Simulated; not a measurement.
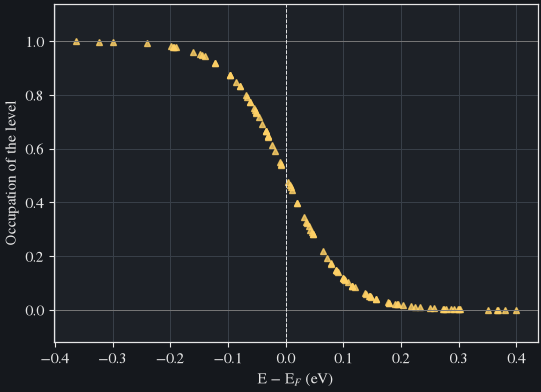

Occupations of the one-electron levels of the k mesh against their energy, from a run on Ca₃Zr, space group Pm-3m (No. 221), 4 atoms in the cell, with the program.

> Name the smearing function and its width.

Fermi-Dirac smearing with a width of 0.05 eV. The occupations stay between 0 and 1 and have long exponential tails; the slope at the Fermi level is 1/(4 × width).

Timing: the run behind this (4 atoms in its input) took 19 s on one thread of Arm Neoverse V2. The host was shared, so the time is rough. The program was a development build.
